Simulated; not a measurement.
Hg3BiO3

```
CELL_PARAMETERS angstrom
4.10107 0.00000 0.00000
0.00000 4.10107 0.00000
0.00000 0.00000 7.81087
ATOMIC_POSITIONS crystal
Hg 0.50000 0.00000 0.13199
Hg 0.00000 0.50000 0.13199
Hg 0.00000 0.00000 0.40085
Bi 0.50000 0.50000 0.67121
O 0.50000 0.00000 0.55054
O 0.00000 0.50000 0.55054
O 0.50000 0.50000 0.96101
```

Space group P4mm; a generated structure, not necessarily the stable one; changed on purpose from its base cell (volume × 0.91, shape and atoms relaxed); computed pressure about 8 GPa in this cell; computed without spin polarisation.

Method: DFT PBE, scalar-relativistic, plane waves, PAW.

In a PAW calculation such maps are meaningful between the atoms, not at the nuclei.

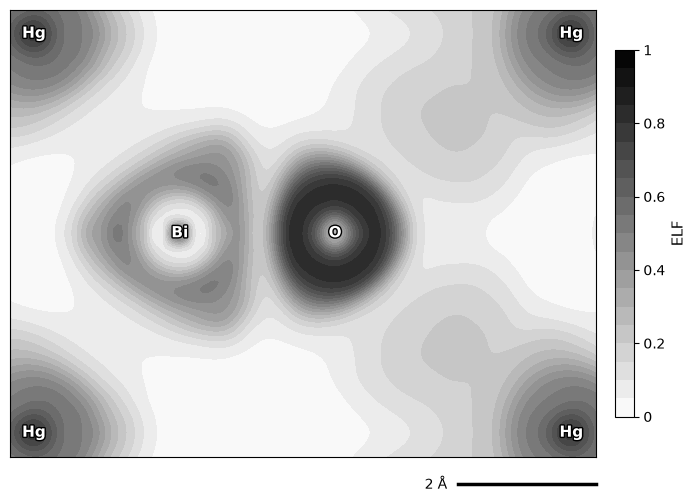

Figure 1. ELF on the (110) plane of the conventional cell.

Q: What do the fields say about this system?

A: The section cuts through Hg, Bi and O sites. Bi–O (2.26 Å): the ELF is about 0.20 at the midpoint; no localised pair shows between them. The features right at Hg and Bi lie inside the PAW spheres, where the map follows smoothed inner orbitals and isn't to be read closely.

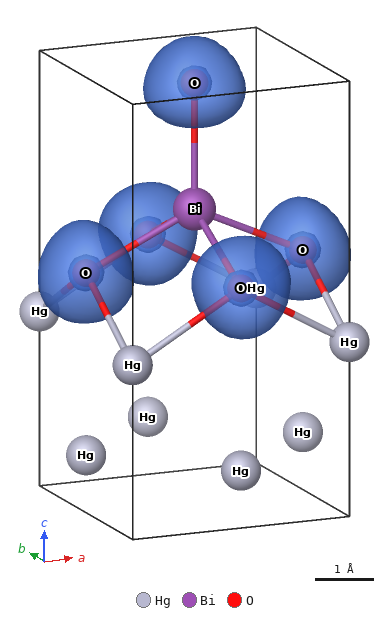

Figure 2. Isosurface of the electron localisation function at 0.65 (blue), seen slightly off an axis. Only the valence region is drawn (cores and ρ < 0.01 e/Å³ removed). Sticks mark near contacts.

Q: Identify the bonds, lone pairs and shells in this picture.

A: At this value the surface marks out three regions wrapped around O (the valence shell of each), counted in one cell of 7 atoms. Regions shared between cells count once. Along the contacts the grid gives the following. Hg–O (2.36 Å): the ELF peaks at about 0.85 in the valence shell of O, 0.6 Å from its nucleus, and drops to about 0.15 between the two atoms (no shared electron pair shows on this line).

Q: Does the calculation give a band gap?

A: It is metallic or semimetallic at this level of theory: no gap opens.

The PBE fixed-volume relaxation behind this (7 atoms in its input) took 2.1 min (wall time) on one thread of Intel Xeon at 2.7 GHz, with a peak memory of 0.56 GiB. The command was `dft run input.yaml --threads 1 --pin off --max-ram 2560MiB --backend cpu --events-out ev --progress --plain --runs-dir out`. The host was shared, so the time is rough. The program was a development build.
